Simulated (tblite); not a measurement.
**Run report: CH5F4OSi3, geometry relaxation (part 1 of 2)**

CH5F4OSi3, multiplicity 2, computed with GFN2-xTB geometry optimisation, gas phase (tblite 0.8.0).

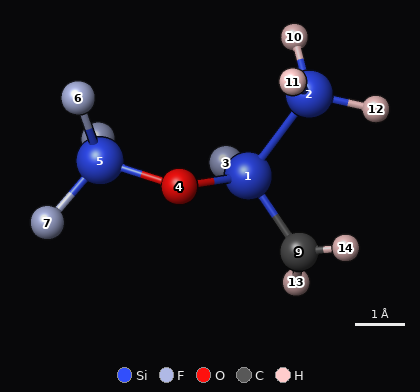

Fig. 1: The structure as given in the input (ball-and-stick view, seen at a tilt; atoms are numbered from 1 in the order of the input).

Key numbers

```tsv
quantity	value
outcome	converged
total energy	−901.9066 eV
hardware	1 CPU thread, shared host
wall time	6.2 s
peak memory	0.18 GiB
```

The input
```
{"job": {"kind": "relax", "xc": "GFN2-xTB", "basis": "xTB"}, "charge": 0, "multiplicity": 2}
Si     0.028462    -0.478082     0.354875
Si    -1.188301     0.616994     1.856174
F      0.801972    -1.775209     1.061035
O      1.187426     0.610321    -0.398154
Si     2.904419     0.642041    -0.011285
F      3.269850     2.055239     0.804291
F      3.798952     0.572710    -1.426197
F      3.295525    -0.691811     0.929794
C     -1.143589    -1.125407    -0.952092
H     -0.643764     0.391677     3.138059
H     -1.100542     2.026390     1.589775
H     -2.518201     0.167449     1.825016
H     -0.974510    -2.105940    -1.273740
H     -2.142767    -0.857724    -0.874715
```

The first line tells a small driver script what to run in tblite; the rest is the geometry in Å.

Launched with:
```bash
OMP_NUM_THREADS=1 python <driver script> task.json out
```

The program's output
```
step      E/eV     max force
  0    -900.16758    3.921
  1    -900.88915    2.899
  2    -901.31718    3.972
  3    -901.45133    0.952
  4    -901.47903    0.499
  5    -901.51650    0.552
  6    -901.53788    0.597
  7    -901.57411    0.407
  8    -901.59046    0.371
  9    -901.60809    0.379
 10    -901.62220    0.344
 11    -901.63799    0.342
 12    -901.65063    0.306
 13    -901.66055    0.227
 14    -901.66960    0.300
 15    -901.67941    0.281
 16    -901.69010    0.270
 17    -901.70008    0.272
 18    -901.70736    0.220
 19    -901.71389    0.257
 20    -901.72204    0.252
 21    -901.73071    0.249
 22    -901.73916    0.272
 23    -901.74715    0.253
 24    -901.75529    0.247
 25    -901.76562    0.323
 26    -901.77851    0.347
 27    -901.78421    0.502
 28    -901.79392    0.220
 29    -901.79923    0.188
 30    -901.80420    0.219
 31    -901.81020    0.265
 32    -901.81775    0.258
 33    -901.82317    0.146
 34    -901.82550    0.141
 35    -901.82725    0.150
 36    -901.82998    0.256
 37    -901.83421    0.230
 38    -901.84203    0.184
 39    -901.84423    0.128
 40    -901.84659    0.179
 41    -901.84988    0.163
 42    -901.85401    0.199
 43    -901.85656    0.106
 44    -901.85796    0.117
 45    -901.85930    0.118
 46    -901.86078    0.108
 47    -901.86318    0.103
 48    -901.86499    0.129
 49    -901.86664    0.097
 50    -901.86790    0.131
 51    -901.86924    0.111
 52    -901.87117    0.104
 53    -901.87219    0.080
 54    -901.87303    0.069
 55    -901.87396    0.073
 56    -901.87562    0.112
 57    -901.87759    0.139
 58    -901.87906    0.110
 59    -901.87956    0.077
 60    -901.88018    0.087
 61    -901.88056    0.071
 62    -901.88156    0.083
 63    -901.88234    0.090
 64    -901.88346    0.086
 65    -901.88401    0.049
 66    -901.88429    0.033
 67    -901.88445    0.032
 68    -901.88472    0.040
 69    -901.88509    0.050
 70    -901.88544    0.040
 71    -901.88564    0.026
 72    -901.88574    0.027
 73    -901.88584    0.028
 74    -901.88598    0.030
 75    -901.88615    0.026
 76    -901.88629    0.023
 77    -901.88637    0.020
 78    -901.88642    0.018
 79    -901.88648    0.018
 80    -901.88655    0.018
 81    -901.88665    0.031
 82    -901.88681    0.042
 83    -901.88697    0.044
 84    -901.88709    0.026
 85    -901.88714    0.018
 86    -901.88717    0.018
 87    -901.88722    0.018
 88    -901.88730    0.024
 89    -901.88743    0.030
 90    -901.88759    0.033
 91    -901.88773    0.032
 92    -901.88784    0.032
 93    -901.88794    0.027
 94    -901.88806    0.025
 95    -901.88825    0.035
 96    -901.88855    0.055
 97    -901.88904    0.081
 98    -901.88966    0.097
 99    -901.89024    0.080
100    -901.89069    0.047
101    -901.89102    0.061
102    -901.89138    0.083
103    -901.89197    0.081
104    -901.89343    0.105
105    -901.89419    0.110
106    -901.89522    0.092
107    -901.89609    0.081
108    -901.89672    0.070
109    -901.89723    0.075
110    -901.89770    0.050
111    -901.89851    0.054
112    -901.89940    0.069
113    -901.90073    0.066
114    -901.90157    0.051
115    -901.90213    0.063
116    -901.90259    0.055
117    -901.90294    0.062
118    -901.90322    0.047
119    -901.90344    0.030
120    -901.90354    0.026
121    -901.90368    0.028
122    -901.90380    0.029
123    -901.90394    0.040
124    -901.90412    0.039
125    -901.90432    0.035
126    -901.90449    0.025
127    -901.90463    0.027
128    -901.90476    0.028
129    -901.90491    0.032
130    -901.90503    0.028
131    -901.90513    0.021
132    -901.90521    0.019
133    -901.90529    0.018
134    -901.90540    0.025
135    -901.90552    0.028
136    -901.90566    0.030
137    -901.90581    0.031
138    -901.90596    0.024
139    -901.90606    0.026
140    -901.90614    0.017
141    -901.90619    0.016
142    -901.90625    0.022
143    -901.90631    0.026
144    -901.90638    0.020
145    -901.90642    0.016
146    -901.90644    0.014
147    -901.90647    0.018
148    -901.90650    0.019
149    -901.90654    0.012
150    -901.90656    0.008
```

Trajectory as extended XYZ (Å, eV, eV/Å), 26 frames, from step=0 to step=150
```
14
Properties=species:S:1:pos:R:3:forces:R:3 step=0 energy=-900.16758
Si    0.0285   -0.4781    0.3549    1.2560  -0.5670  -1.8260
Si   -1.1883    0.6170    1.8562    0.5570   0.8450   0.0820
F     0.8020   -1.7752    1.0610   -0.3820   1.0340  -0.6830
O     1.1874    0.6103   -0.3982    3.1400  -1.3070   1.9520
Si    2.9044    0.6420   -0.0113   -1.6340  -0.2490  -0.5980
F     3.2699    2.0552    0.8043   -0.5440  -2.3060  -1.2660
F     3.7990    0.5727   -1.4262   -1.4460   0.1330   2.4030
F     3.2955   -0.6918    0.9298   -0.4020   2.3860  -1.5450
C    -1.1436   -1.1254   -0.9521    1.9070   0.6340   0.9740
H    -0.6438    0.3917    3.1381    0.3350  -0.1610   1.2900
H    -1.1005    2.0264    1.5898   -0.1350   0.6080  -0.0700
H    -2.5182    0.1674    1.8250   -1.3410  -0.3840  -0.0090
H    -0.9745   -2.1059   -1.2737    0.0890  -1.1550  -0.5680
H    -2.1428   -0.8577   -0.8747   -1.4010   0.4880  -0.1360
14
Properties=species:S:1:pos:R:3:forces:R:3 step=6 energy=-901.53788
Si    0.0613   -0.4604    0.2823   -0.3240  -0.3470   0.2430
Si   -1.1563    0.6412    1.8733    0.0180   0.2870   0.1810
F     0.8075   -1.7086    1.0001    0.0440   0.0870  -0.1510
O     1.2842    0.4844   -0.2768   -0.2660   0.0890  -0.1960
Si    2.8298    0.6186   -0.0268    0.5850  -0.0700   0.0940
F     3.2281    1.9414    0.7389   -0.1720   0.0130  -0.0330
F     3.7204    0.5829   -1.3281   -0.1980   0.0220  -0.0500
F     3.3181   -0.5786    0.8719    0.2900  -0.0440   0.1250
C    -1.1034   -1.1384   -0.9523    0.1590   0.0310  -0.1210
H    -0.6364    0.3889    3.2199   -0.0620   0.0570   0.0610
H    -1.1225    2.0859    1.5911   -0.0910  -0.0780   0.1090
H    -2.5489    0.1665    1.8270    0.1110   0.0770   0.0290
H    -0.9776   -2.1454   -1.2978   -0.0080  -0.2380  -0.0960
H    -2.1295   -0.8296   -0.8999   -0.0890   0.1160  -0.1950
14
Properties=species:S:1:pos:R:3:forces:R:3 step=12 energy=-901.65063
Si    0.0197   -0.4883    0.3060   -0.0470  -0.0460  -0.0320
Si   -1.1344    0.7014    1.9382    0.0720  -0.2190  -0.1870
F     0.8475   -1.7233    0.9535   -0.1480  -0.0180  -0.0010
O     1.2830    0.4365   -0.2554   -0.0390  -0.1860   0.1340
Si    2.8396    0.5596   -0.0011   -0.0940   0.0820  -0.0400
F     3.1396    1.9315    0.7217   -0.0110   0.0520   0.0760
F     3.6297    0.5870   -1.3631    0.0030  -0.0690  -0.0630
F     3.4741   -0.5612    0.9120   -0.0140   0.0950  -0.0930
C    -1.0852   -1.1698   -1.0072    0.0010  -0.0040   0.1850
H    -0.6574    0.4255    3.2982    0.0010   0.1010  -0.0220
H    -1.1673    2.1354    1.6429    0.0520   0.0160   0.0840
H    -2.5171    0.2089    1.8533   -0.0040   0.0410   0.0730
H    -0.9961   -2.2017   -1.3310   -0.0030   0.2020   0.0810
H    -2.1009   -0.7930   -1.0450    0.2310  -0.0460  -0.1940
14
Properties=species:S:1:pos:R:3:forces:R:3 step=18 energy=-901.70736
Si   -0.0005   -0.5319    0.3439    0.0470   0.0370  -0.0770
Si   -1.1124    0.6949    1.9397   -0.1350   0.0020   0.1380
F     0.8004   -1.7922    0.9528   -0.0750  -0.1670   0.1220
O     1.2808    0.3600   -0.2054    0.0390   0.0260   0.0310
Si    2.8336    0.5696   -0.0047   -0.1400  -0.0120  -0.0090
F     3.0680    1.9460    0.7368    0.0250   0.0280  -0.0700
F     3.5557    0.5588   -1.4053    0.0140   0.0690   0.0020
F     3.5687   -0.5020    0.8889   -0.0240   0.0030  -0.0190
C    -1.0726   -1.1832   -0.9974    0.0080  -0.0380  -0.1660
H    -0.6658    0.5000    3.3170    0.1200  -0.0590   0.0970
H    -1.1566    2.1370    1.7188    0.0970   0.1200  -0.1140
H    -2.5078    0.2504    1.9072   -0.1020  -0.0550  -0.0010
H    -0.9906   -2.2071   -1.3211    0.0500  -0.0990   0.0560
H    -2.0261   -0.7515   -1.2484    0.0760   0.1470   0.0100
14
Properties=species:S:1:pos:R:3:forces:R:3 step=24 energy=-901.75529
Si   -0.0382   -0.5818    0.3699    0.0310   0.1610   0.1770
Si   -1.1354    0.6934    1.9838    0.0440   0.0520   0.0370
F     0.6869   -1.8827    0.9980   -0.0280   0.0110   0.0690
O     1.2625    0.3012   -0.1459    0.0630   0.0620   0.0570
Si    2.8073    0.5853   -0.0153    0.0200  -0.0520   0.0320
F     3.0306    1.9766    0.7062   -0.0280  -0.0390  -0.1230
F     3.5049    0.5797   -1.4314   -0.0830   0.0930   0.0600
F     3.6143   -0.4545    0.8556   -0.0390  -0.0080   0.0090
C    -1.0261   -1.1928   -1.0453    0.0170   0.0380  -0.0550
H    -0.6151    0.5255    3.3563   -0.0680  -0.0530  -0.1590
H    -1.0900    2.1486    1.7179   -0.0130  -0.2430  -0.0440
H    -2.5488    0.2582    1.9558    0.1650   0.0850   0.0580
H    -0.9808   -2.2431   -1.2843   -0.1800   0.0060  -0.0510
H    -1.8973   -0.6649   -1.3986    0.1020  -0.1140  -0.0690
14
Properties=species:S:1:pos:R:3:forces:R:3 step=30 energy=-901.80420
Si   -0.0955   -0.6243    0.4284   -0.0380  -0.1730  -0.1290
Si   -1.1283    0.6861    2.0410    0.1200  -0.0300  -0.1270
F     0.5042   -1.9799    1.0813    0.0260   0.1340   0.0450
O     1.2465    0.2215   -0.0166    0.0050   0.0120   0.0540
Si    2.7737    0.5787   -0.0118    0.1090   0.0860   0.0070
F     2.9540    2.0164    0.6157    0.0140   0.0950   0.0750
F     3.3843    0.6477   -1.4624   -0.0390  -0.0530  -0.0780
F     3.6892   -0.3943    0.8242   -0.0130  -0.0500   0.0300
C    -0.9344   -1.1982   -1.1029   -0.0860  -0.0590   0.0390
H    -0.5696    0.5377    3.3861    0.0090  -0.0760   0.0780
H    -1.0111    2.1048    1.6981   -0.0370   0.0550  -0.0440
H    -2.5440    0.3135    2.0613   -0.0790   0.0060   0.0540
H    -1.0641   -2.2587   -1.2517   -0.0590  -0.0180   0.0050
H    -1.6300   -0.6022   -1.6677    0.0700   0.0700  -0.0090
14
Properties=species:S:1:pos:R:3:forces:R:3 step=36 energy=-901.82998
Si   -0.1154   -0.6645    0.4192    0.1240   0.0580  -0.0830
Si   -1.1023    0.6693    2.0376   -0.2130   0.0130   0.1430
F     0.4290   -1.9884    1.1637    0.0800  -0.0240   0.0000
O     1.2561    0.1968    0.0801    0.0090  -0.0210  -0.0020
Si    2.7735    0.6027   -0.0029   -0.2080  -0.0410   0.0120
F     2.9308    2.0618    0.5852    0.0520  -0.0390   0.0430
F     3.2994    0.6682   -1.4890   -0.0070  -0.0580   0.0320
F     3.7063   -0.3748    0.8122    0.0340   0.0850  -0.0400
C    -0.9114   -1.2223   -1.1332    0.0250  -0.0480  -0.0020
H    -0.5465    0.4971    3.3938    0.0120   0.0030  -0.1320
H    -0.9824    2.0800    1.6555    0.0120   0.0180   0.0180
H    -2.5404    0.3527    2.1398    0.1080   0.0030  -0.0370
H    -1.1744   -2.2633   -1.2405   -0.0870   0.0360   0.0190
H    -1.4473   -0.5665   -1.7986    0.0570   0.0150   0.0310
14
Properties=species:S:1:pos:R:3:forces:R:3 step=42 energy=-901.85401
Si   -0.1165   -0.6964    0.4097   -0.0360   0.0140   0.1160
Si   -1.1228    0.6645    2.0253   -0.0080  -0.0410  -0.0440
F     0.4582   -1.9755    1.2081    0.0160  -0.0320  -0.0190
O     1.2353    0.2009    0.1246   -0.0270   0.0690  -0.0140
Si    2.7426    0.6137    0.0081    0.1970   0.0170  -0.0230
F     2.9481    2.0639    0.6054   -0.0680  -0.0370  -0.0390
F     3.2329    0.6343   -1.4922   -0.0340   0.0220   0.0050
F     3.7447   -0.3176    0.7931   -0.0270  -0.0330   0.0170
C    -0.8820   -1.2540   -1.1499   -0.0910   0.0300  -0.0700
H    -0.5134    0.4610    3.3449    0.0320   0.0120   0.0270
H    -0.9743    2.0745    1.6466   -0.0150  -0.0090   0.0060
H    -2.5517    0.3613    2.1670   -0.0150  -0.0210  -0.0540
H    -1.3276   -2.2364   -1.2153   -0.0080   0.1000   0.0420
H    -1.2985   -0.5455   -1.8525    0.0860  -0.0910   0.0490
14
Properties=species:S:1:pos:R:3:forces:R:3 step=48 energy=-901.86499
Si   -0.1056   -0.7059    0.4193   -0.0500  -0.0130   0.0070
Si   -1.1336    0.6460    2.0185    0.0880   0.0470  -0.0260
F     0.4645   -1.9770    1.2324    0.0480  -0.0270  -0.0160
O     1.2262    0.2289    0.1548    0.0570  -0.0450  -0.0170
Si    2.7429    0.6127    0.0089   -0.0610  -0.0080   0.0140
F     2.9368    2.0685    0.5903    0.0160   0.0320   0.0030
F     3.1897    0.6383   -1.5035    0.0320  -0.0200  -0.0120
F     3.7467   -0.3166    0.7949   -0.0440  -0.0030  -0.0430
C    -0.8688   -1.2643   -1.1394    0.0220   0.1250  -0.0270
H    -0.4839    0.4388    3.3183   -0.0290   0.0200   0.0640
H    -0.9726    2.0518    1.6303   -0.0360   0.0050   0.0200
H    -2.5614    0.3568    2.1614   -0.0540  -0.0470  -0.0200
H    -1.4393   -2.1767   -1.1690   -0.0370  -0.0300   0.0420
H    -1.1666   -0.5527   -1.8943    0.0490  -0.0350   0.0100
14
Properties=species:S:1:pos:R:3:forces:R:3 step=54 energy=-901.87303
Si   -0.0984   -0.7081    0.4346    0.0190  -0.0360  -0.0190
Si   -1.1307    0.6471    2.0250    0.0220   0.0180   0.0100
F     0.5048   -1.9904    1.2099   -0.0410   0.0200   0.0020
O     1.2330    0.2168    0.1542   -0.0280   0.0190  -0.0220
Si    2.7430    0.6131    0.0037   -0.0420  -0.0060  -0.0110
F     2.9213    2.0709    0.5872    0.0470  -0.0030  -0.0240
F     3.1804    0.6236   -1.5116    0.0510   0.0220  -0.0080
F     3.7411   -0.3244    0.7837    0.0290   0.0030  -0.0030
C    -0.8716   -1.2508   -1.1256   -0.0160  -0.0650   0.0160
H    -0.4935    0.4565    3.3363   -0.0620   0.0160   0.0180
H    -1.0018    2.0602    1.6478   -0.0110  -0.0220   0.0070
H    -2.5608    0.3328    2.1291    0.0100  -0.0320   0.0150
H    -1.4909   -2.1349   -1.1282   -0.0010   0.0530  -0.0050
H    -1.1011   -0.5637   -1.9233    0.0230   0.0130   0.0240
14
Properties=species:S:1:pos:R:3:forces:R:3 step=60 energy=-901.88018
Si   -0.0813   -0.7174    0.4462    0.0320   0.0290  -0.0090
Si   -1.1271    0.6393    2.0250   -0.0670  -0.0390   0.0400
F     0.5313   -1.9956    1.2183    0.0040   0.0450   0.0220
O     1.2212    0.2421    0.1331    0.0370  -0.0230  -0.0140
Si    2.7391    0.6162   -0.0097    0.0160  -0.0140  -0.0250
F     2.9505    2.0736    0.5632    0.0030  -0.0140   0.0070
F     3.2064    0.6273   -1.5160   -0.0010  -0.0010  -0.0280
F     3.7215   -0.3396    0.7693    0.0030   0.0060   0.0160
C    -0.8695   -1.2587   -1.1042    0.0050   0.0210   0.0060
H    -0.5359    0.4635    3.3587   -0.0110   0.0200   0.0090
H    -1.0356    2.0529    1.6467    0.0140   0.0000   0.0000
H    -2.5491    0.2828    2.1033   -0.0110  -0.0150   0.0130
H    -1.5876   -2.0606   -1.0843   -0.0260  -0.0310  -0.0140
H    -1.0090   -0.5772   -1.9265    0.0020   0.0150  -0.0240
```

Hardware used: one thread of AMD EPYC 7R43. The machine was shared with other jobs.
